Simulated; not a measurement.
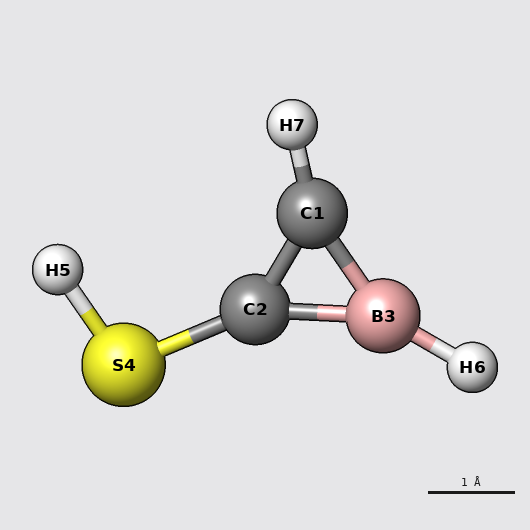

Orthographic view with a scale bar. The computed structure is the end point of a PBE-D4/def2-SVP optimisation. No frequency run is at hand to confirm it as a minimum.

Give an XYZ file in the frame of the picture: x to the right, y up, z towards the viewer, origin at the mean of the atomic positions.

```xyz
7
C2H3BS
C    0.48   0.78   0.32
C   -0.18  -0.33  -0.13
B    1.31  -0.41   0.05
S   -1.71  -0.98  -0.55
H   -2.48   0.13  -0.30
H    2.35  -1.01   0.00
H    0.25   1.82   0.61
```

The run behind this (7 atoms in its input) needed 14 s on 2 threads of Arm Neoverse V2. The host was shared with other jobs. The program was a development build.
